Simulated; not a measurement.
# CsH (model cell, started as wurtzite): phonon inputs changed

Wanted: the effect of changed and faulty phonon settings on CsH (model cell, started as wurtzite).

Program: an electronic-structure code. Level of theory: DFT PBEsol, scalar-relativistic, plane waves, PAW. Results are calculated unless marked as measured.

The structure was built from a prototype and need not be the compound's stable phase.

## 1. Set-up

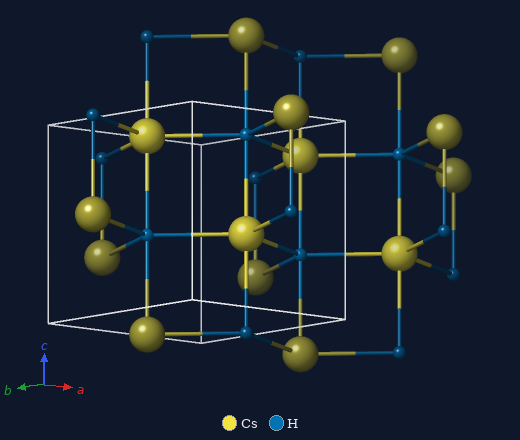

The cell as given, from a free direction (caesium yellow, hydrogen blue). 2×1×1 cells are drawn. Some periodic images of atoms are drawn too.

## 2. Phonons on a q mesh

The cell comes from relaxations at this level that are not shown. The mesh has a single point along some directions, so zone-edge points there are not solved. Linear response on a 2×2×1 q mesh gives force constants as far as a supercell of that size would.

File input.yaml:

```yaml
crystal:
  lattice:
    - [5.2227573905, 3.1993e-06, 0.0]
    - [-2.6113814659, 4.5230389783, 0.0]
    - [0.0, 0.0, 6.2302656004]
  atoms:
    - { symbol: Cs, position: [0.3333333333, 0.6666666667, -0.0624688471] }
    - { symbol: Cs, position: [0.6666666667, 0.3333333333, 0.4375311529] }
    - { symbol: H, position: [0.3333333333, 0.6666666667, 0.4374688471] }
    - { symbol: H, position: [0.6666666667, 0.3333333333, 0.9374688471] }
kpoints:
  mp_grid: { grid: [6, 6, 4] }
hamiltonian:
  xc: pbesol
scf:
  occupations: { method: fixed }
output:
  eigenvalues: true
phonons:
  method: dfpt
  dielectric: true
  rigid_motions: translations
  raman: true
  qmesh: [2, 2, 1]
  temperatures: { t_max: 1000, t_step: 50 }
  qpath:
    path:
      - [[0.0, 0.0, 0.0], [0.5, 0.0, 0.0], [0.33333333, 0.33333333, 0.0], [0.0, 0.0, 0.0], [0.0, 0.0, 0.5], [0.5, 0.0, 0.5], [0.33333333, 0.33333333, 0.5], [0.0, 0.0, 0.5]]
      - [[0.5, 0.0, 0.5], [0.5, 0.0, 0.0]]
      - [[0.33333333, 0.33333333, 0.5], [0.33333333, 0.33333333, 0.0]]
    npoints: 10
```

On the command line:

```
dft run input.yaml --threads 4 --pin off --max-ram 7168MiB --backend cpu --events-out ev --progress --plain --runs-dir out
```

Numbers of over 12 decimals in the logs are rounded to 6 here.

What it wrote:

```text
Warning: phonons: the dynamical matrix that this run interpolates holds no multipole term above the dipole-dipole one, and a site of this crystal is no centre of inversion, so its interpolated transverse optical and acoustic branches and sound speeds can stay off near Gamma, and the density of states and the thermodynamics with them. What a run solves at a wave vector of phonons.qpoints, Gamma apart, where the deck admits one, is free of this, and under fd what a larger phonons.supercell samples
Engine: dft, aarch64-unknown-linux-gnu
Pseudopotentials: kind: paw
Pseudopotential: Cs, paw, valence charge 9, recommended cutoff 420 eV (normal), Cs.paw
Pseudopotential: H, paw, valence charge 1, recommended cutoff 420 eV (normal), H.paw
Functional definition: PBEsol
  exchange = pbesol_x
  correlation = pbesol_c
Crystal: 4 atoms, lattice volume = 147.176 Å³
Basis set: ecut = 420 eV, 2907 PW (Γ), exchange–correlation on 72×72×96 points (8 copies of the dense FFT grid, shifted against one another)
Bands: 14, of which v1, the nominal top of the filled ones, is band 10 counted from 1 (9 counted from 0)
Symmetry: 12 space group operations
k-points: 47 of 144 (irreducible under 2 space group operations, time reversal used)
Non-local potential: Cs, projectors of the file, l = 0: 3, l = 1: 2, l = 2: 2, l = 3: 2
Non-local potential: H, projectors of the file, l = 0: 2, l = 1: 1
PAW form: soft (Blöchl's): semilocal exchange-correlation on the pseudo side does not see the compensation charge
PAW frozen core: Cs, regenerated for the run's functional, and the local potential with it (the file was generated under x = pbe(κ = 0.804, μ = 0.219515), c = pbe(β = 0.066725))
PAW one-centre angular grid: Cs, 194 points (default); XC on 64 Gauss nodes
PAW one-centre angular grid: H, 110 points (default); XC on 64 Gauss nodes
Initial density: superposition of atomic densities (neutral atoms: chi_scale 0, normalization atom), corrected by the library's trained network
Initial wavefunctions: pseudopotential atomic-orbital guess
Functional: x = pbesol(κ = 0.804, μ = 0.123457), c = pbesol(β = 0.046)
SCF iter   1: F=—  HF=-11203.469777 eV  |F-HF|=—  |Δ(HF+E_count)|=         —  Δρ=3.61e-3  dr2=1.78e-2  ethr=1.77e-3  ⟨swp⟩=4.8  Hψ=3275  notcnv=0  defer=86
preconditioner: auto → Resta (q_TF=auto, 1.956 Å⁻¹)  ε∞=2.5  [insulator: Δε(μ)=2.707 eV  Ē_g=10.102 eV  n_scr=20 (ndim 8)  ℏωp=12.2 eV  f_vac=0.141  ε∞_Penn≈2.5]
SCF iter   2: F=—  HF=-11203.466436 eV  |F-HF|=—  |Δ(HF+E_count)|=   3.34e-3  Δρ=1.33e-3  dr2=2.41e-3  ethr=8.91e-5  ⟨swp⟩=2.1  Hψ=1178  notcnv=0  defer=91
SCF iter   3: F=—  HF=-11203.467260 eV  |F-HF|=—  |Δ(HF+E_count)|=   8.23e-4  Δρ=1.79e-4  dr2=1.05e-4  ethr=1.21e-5  ⟨swp⟩=3.0  Hψ=937  notcnv=0  defer=93
SCF iter   4: F=—  HF=-11203.467660 eV  |F-HF|=—  |Δ(HF+E_count)|=   4.00e-4  Δρ=6.63e-5  dr2=1.26e-5  ethr=5.26e-7  ⟨swp⟩=2.7  Hψ=1168  notcnv=0  defer=93
SCF iter   5: F=—  HF=-11203.467722 eV  |F-HF|=—  |Δ(HF+E_count)|=   6.19e-5  Δρ=8.06e-6  dr2=1.82e-7  ethr=6.30e-8  ⟨swp⟩=2.0  Hψ=1129  notcnv=0  defer=83
SCF iter   6: F=—  HF=-11203.467723 eV  |F-HF|=—  |Δ(HF+E_count)|=   9.93e-7  Δρ=2.56e-6  dr2=1.51e-8  ethr=9.12e-10  ⟨swp⟩=2.3  Hψ=1145  notcnv=0  defer=45
SCF iter   7: F=—  HF=-11203.467723 eV  |F-HF|=—  |Δ(HF+E_count)|=   2.23e-8  Δρ=5.68e-7  dr2=5.05e-10  ethr=7.54e-11  ⟨swp⟩=2.0  Hψ=1034  notcnv=0  defer=45
SCF iter   8: F=-11203.467723 eV  HF=-11203.467723 eV  |F-HF|=1.64e-11  |Δ(HF+E_count)|=   1.19e-9  Δρ=1.11e-7  dr2=1.14e-11  ethr=1.00e-12  ⟨swp⟩=10.6  Hψ=5214  notcnv=0
SCF 1 converged in 8 iterations: F = -11203.467723 eV  dr2 = 1.14e-11
  greatest PAW one-centre occupation: 0.927 electrons in one spin orbital (limit 2), on the Cs atom at site 1 (counted from 0), in its partial waves of l = 0
DFPT response loops at Γ: preconditioner auto → Resta (q_TF=auto, 1.956 Å⁻¹)  ε∞=4.6 (no band partly filled); β = 1.00, the filter's whole step (`scf.mixing.beta` (0.50) is not read by the response loops at its default; to damp them type it under 1.00, their step now; it binds the ground state too); Broyden in place of MSR1
── the response to a field inside a basis, on 6×6×6 k-points: an SCF that follows is theirs, and a resumed run solves both again ──
Bands: 11, of which v1, the nominal top of the filled ones, is band 10 counted from 1 (9 counted from 0)
k-points: 36 of 216 (irreducible under 4 space group operations, time reversal used)
Initial density: handed on by an earlier stage of this run
Initial wavefunctions: pseudopotential atomic-orbital guess (no wavefunctions were taken with the density)
Eigensolver: Dense (36 Hₖ)
SCF iter   1: F=—  HF=-11203.466863 eV  |F-HF|=—  |Δ(HF+E_count)|=         —  Δρ=1.05e-4  dr2=3.24e-6  ethr=1.00e-1
preconditioner: auto → Resta (q_TF=auto, 1.956 Å⁻¹)  ε∞=2.8  [insulator: Δε(μ)=2.919 eV  Ē_g=9.192 eV  n_scr=20 (ndim 8)  ℏωp=12.2 eV  f_vac=0.148  ε∞_Penn≈2.8]
SCF iter   2: F=—  HF=-11203.466867 eV  |F-HF|=—  |Δ(HF+E_count)|=   3.75e-6  Δρ=5.47e-5  dr2=9.27e-7  ethr=1.62e-8
SCF iter   3: F=—  HF=-11203.466868 eV  |F-HF|=—  |Δ(HF+E_count)|=   1.57e-6  Δρ=2.25e-6  dr2=4.52e-9  ethr=4.64e-9
SCF iter   4: F=—  HF=-11203.466868 eV  |F-HF|=—  |Δ(HF+E_count)|=   5.58e-9  Δρ=4.06e-7  dr2=2.04e-10  ethr=2.26e-11
SCF iter   5: F=-11203.466868 eV  HF=-11203.466868 eV  |F-HF|=2.00e-11  |Δ(HF+E_count)|=  5.55e-10  Δρ=4.51e-8  dr2=5.02e-12  ethr=1.02e-12
SCF 1 converged in 5 iterations: F = -11203.466868 eV  dr2 = 5.02e-12
DFPT response loops at Γ: preconditioner auto → Resta (q_TF=auto, 1.956 Å⁻¹)  ε∞=4.5 (no band partly filled); β = 1.00, the filter's whole step (`scf.mixing.beta` (0.50) is not read by the response loops at its default; to damp them type it under 1.00, their step now; it binds the ground state too); Broyden in place of MSR1
DFPT response loops at Γ: mixed as the last ones told, above
NSCF: frozen V_eff on 21 k-points
NSCF: frozen V_eff on 152 k-points
DFPT response loops at q = (0, -0.5, 0) (fractional): preconditioner auto → Resta (q_TF=auto, 1.956 Å⁻¹)  ε∞=4.6 (no band partly filled); β = 1.00, the filter's whole step (`scf.mixing.beta` (0.50) is not read by the response loops at its default; to damp them type it under 1.00, their step now; it binds the ground state too); Broyden in place of MSR1
SCF converged after 8 iterations
Free energy (F): -11203.467723 eV
Harris-Foulkes:  -11203.467723 eV  (|F-HF|=1.64e-11)
Internal energy: -11203.467723 eV  (E = F + TS)
E sigma→0 (E₀):  -11203.467723 eV
Fermi energy:    2.343371 eV
--- Per-component energies (eV) ---
  E_band       = -136.238904
  E_kinetic    = 310.689516
  E_local      = -626.992343  (includes V_loc(G=0)·N_el)
  E_nonlocal   = 64.899044
  E_hartree    = 217.503317
  E_xc         = -363.144889
  E_vxc        = -275.375008  (∫ρ·V_xc dr)
  E_paw        = -9967.809205  (= ΣΔE_a)
  E_vpaw       = -44.464713  (= ΣTr[D̂ρ^β])
  E_aug_tail   = -0.002056  (compensation charges beyond the density's cutoff)
  E_ewald      = -838.899426
  E_core_change = 0.288320  (= ΣΔE_core)
  E_smearing   = -0.000000  (= −TS)
  E_closure    = -0.000000  (closes the sum)
  Σ components = -11203.467723   (vs F -11203.467723, Δ=0.00e0)
--- Band table (eV; the first three rows and the last of 47) ---
  k-point 0: bands = [... 6 lower, -5.4751, -5.2856, 0.8902, 1.4061, 6.5520, 6.7240, 6.7240, 7.5586]
  k-point 1: bands = [... 6 lower, -5.5128, -5.4398, 1.2119, 1.5776, 6.4507, 6.4507, 6.6248, 7.0261]
  k-point 2: bands = [... 6 lower, -5.6029, -5.6029, 1.6736, 1.6736, 6.4931, 6.4931, 6.4931, 6.4931]
  k-point 46: bands = [... 6 lower, -5.5356, -5.3957, 1.9486, 2.0397, 5.3538, 5.7904, 6.7833, 7.0288]
--- Phonons (Γ-DFPT): 4 representative perturbations + reference, on 47 of 144 k-points (Σ response iterations 12) ---
  k mesh reduced under 2 symmetry operations, with k and −k counted as one. Each operation leaves every solved perturbation unchanged. A smaller set is not considered because the run solves the response to a homogeneous field
  ASR residual: 8.214e-5 → 0.000e0 eV/Å²; symmetrization residual: 1.249e-5 eV/Å²
  ASR residual per site (eV/Å²): 4.56e-5 4.56e-5 8.21e-5 8.21e-5
  Γ frequencies (cm⁻¹): 0.00 0.00 0.00 35.77 35.77 60.64 410.60 483.41 501.04 501.04 502.57 502.57
  ε∞ (high-frequency dielectric tensor):
        2.726998     0.000000     0.000000
        0.000000     2.726998     0.000000
        0.000000     0.000000     2.868967
  ε⁰ (static dielectric tensor: ions relaxed, cell fixed):
        5.191203     0.000000     0.000000
        0.000000     5.191203     0.000000
        0.000000     0.000000     7.867173
  ε⁰ − ε∞ (ionic part):
        2.464205     0.000000     0.000000
        0.000000     2.464205     0.000000
        0.000000     0.000000     4.998206
  softest optical mode at Γ: 35.77 cm⁻¹; the repairs (sum rule, projections) moved no ω² at Γ by more than (7.91 cm⁻¹)²
  Born effective charges Z* (e; rows j = field, columns β = displacement):
    site 0:
         0.96497    0.00000   -0.00000
         0.00000    0.96497    0.00000
         0.00000    0.00000    1.12282
    site 1:
         0.96497    0.00000    0.00000
         0.00000    0.96497   -0.00000
         0.00000   -0.00000    1.12282
    site 2:
        -0.96497   -0.00000    0.00000
        -0.00000   -0.96497   -0.00000
        -0.00000    0.00000   -1.12282
    site 3:
        -0.96497   -0.00000    0.00000
        -0.00000   -0.96497   -0.00000
        -0.00000    0.00000   -1.12282
  Z* charge neutrality: 1.192e-3 e pre-enforcement
  solved inside a basis spanned on kpoints, on 6×6×6 k-points: ε∞ is read to err by 6.4e-3, Z* by 1.0e-2 e (field_mesh: kpoints solves on kpoints); Z* is corrected for what the basis lacks
  Raman tensors (in the event stream and the table raman_tensors.tsv): an entry may err by 3.2e-3 Å², one of the second-order susceptibility by 8.3e-4 pm/V (basis, points and sum rule); their sum over the sites missed zero by 1.470e-4 Å² ahead of its enforcement
  optical modes at Γ without the LO–TO term, one row a degenerate level:
      ω (cm⁻¹)  modes    IR ((D/Å)²/amu)  static Raman (Å⁴/amu)  depolarisation
         35.77      2             0.0000                 0.9557           0.750
         60.64      1             0.0000                 0.0000               —
        410.60      1            58.1473                 0.0002           0.678
        483.41      1             0.0000                 0.0000               —
        501.04      2             0.0000               604.3264           0.750
        502.57      2            85.8962                 0.0000               —
  optical modes at Γ + LO–TO along q̂ = [1.0000, 0.0000, 0.0000]:
      ω (cm⁻¹)  modes    IR ((D/Å)²/amu)  static Raman (Å⁴/amu)  depolarisation
         35.77      2             0.0000                 0.9557           0.750
         60.64      1             0.0000                 0.0000               —
        410.60      1            58.1473                 0.0002           0.678
        483.41      1             0.0000                 0.0000               —
        501.04      2             0.0000               604.3264           0.750
        502.57      1            42.9481                 0.0000               —
        693.40      1            42.9481                 0.0000               —
  optical modes at Γ + LO–TO along q̂ = [0.0000, 1.0000, 0.0000]:
      ω (cm⁻¹)  modes    IR ((D/Å)²/amu)  static Raman (Å⁴/amu)  depolarisation
         35.77      2             0.0000                 0.9557           0.750
         60.64      1             0.0000                 0.0000               —
        410.60      1            58.1473                 0.0002           0.678
        483.41      1             0.0000                 0.0000               —
        501.04      2             0.0000               604.3264           0.750
        502.57      1            42.9481                 0.0000               —
        693.40      1            42.9481                 0.0000               —
  optical modes at Γ + LO–TO along q̂ = [0.0000, 0.0000, 1.0000]:
      ω (cm⁻¹)  modes    IR ((D/Å)²/amu)  static Raman (Å⁴/amu)  depolarisation
         35.77      2             0.0000                 0.9557           0.750
         60.64      1             0.0000                 0.0000               —
        483.41      1             0.0000                 0.0000               —
        501.04      2             0.0000               604.3264           0.750
        502.57      2            85.8962                 0.0000               —
        679.93      1            58.1473                 0.0000               —
--- Phonons (arbitrary-q DFPT): 2 irreducible q on the 2×2×1 mesh ---
  q = [0.0000, 0.0000, 0.0000] (star 1, of the zone-centre solve; hermiticity 2.00e-5, symmetrization 1.00e-5): -0.00 -0.00 0.00 35.77 35.77 60.64 410.60 483.41 501.04 501.04 502.57 502.57
  q = [0.0000, -0.5000, 0.0000] (star 3, 6 solved perturbations in 398 linear systems a pass and spin channel, the states on 76 of 144 k-point pairs; hermiticity 2.03e-6, symmetrization 9.01e-7): 15.99 35.80 47.48 48.40 51.14 62.29 439.64 451.51 460.29 482.59 605.93 617.96
  sum rule: each row above includes the acoustic sum rule's correction from the zone centre's row sums; it moved no ω² by more than (4.71 cm⁻¹)²
  mesh force constants: q→R imaginary residual 1.10e-17; ASR residual 8.214e-5 → 0.000e0 eV/Å²; symmetrization residual 8.882e-16 eV/Å²
  interpolated dispersion: 94 rows × 12 modes
  density of states and harmonic sums: on the 14×14×10 q-mesh, interpolated from the force constants of a 2×2×1 supercell (with the dipole–dipole term)
  largest difference from the sums on the solved wave vectors: F 1.71e-1 eV, S 2.37e-4 and C_V 6.35e-5 eV/K
  zero-point energy: 0.207084 eV/cell   skipped modes (ω ≤ 0): 3   left out of the sums: 1.28e-4 of the cell's modes: C_V's classical limit lies that fraction below 3 k_B per atom; for a crystal, a wire or a layer, F and S can be off by more, and a phonons.interpolated_qmesh denser along its periods is the remedy for the sampling
```

Elapsed: 2.4 min, on 4 threads of Arm Neoverse V1, shared host; peak memory 1.3 GiB; 8.4 min of CPU time.

In the SCF lines HF is the Harris–Foulkes energy and dr2 the Hartree energy of the density residual, in eV; the loop may stop once dr2 is under the threshold and the program's other checks hold. Hψ counts applications of the Hamiltonian.

This step gave:

```
gap on the k-mesh                                             : 2.875 eV
volume per atom                                               : 36.79 Å³
sum-rule residual before enforcement                          : 8.21e-5 eV/Å²
miss of the charge sum rule                                   : 0.001192 e
estimated error of the dielectric tensor                      : 0.006436
estimated error of the Born charges                           : 0.01002 e
point group                                                   : 6mm
highest optical mode at the zone centre (no LO-TO term)       : 502.6 cm⁻¹
lowest optical zone-centre mode                               : 35.77 cm⁻¹
mean high-frequency dielectric constant                       : 2.774
largest Born charge (third of the trace)                      : 1.018 e
mean static dielectric constant                               : 6.083
top of the zone-centre spectrum with the field                : 693.4 cm⁻¹
lowest mode on the q mesh (acoustic modes at Γ apart)         : 15.99 cm⁻¹
highest frequency at a solved wavevector (no LO-TO term at Γ) : 618.0 cm⁻¹
```

Frequencies (cm⁻¹) solved at each irreducible wavevector; negative means imaginary. Frequencies by wavevector, by row:

```csv
q in reciprocal lattice units,star,mode 1,mode 2,mode 3,mode 4,mode 10,mode 11,mode 12
0 0 0,1,0,0,0,35.8,501,502.6,502.6
0 -0.5 0,3,16,35.8,47.5,48.4,482.6,605.9,618
```

Symmetry leaves 2 wavevectors to solve. The lowest mode among them, the acoustic zeros apart, lies at q = (0, -0.5, 0) and is real, 16.0 cm⁻¹.

[end of part 1 of 2]

[Logs are printed without paths, hosts, clocks, repeated set-up lines and the standing remarks that a program may print on its own settings, such as how far it seeks lower states.]

[Hosts, paths, dates, database ids (printed as entryN), source tags and the programs' standing remarks are cut or masked in the printed files.]
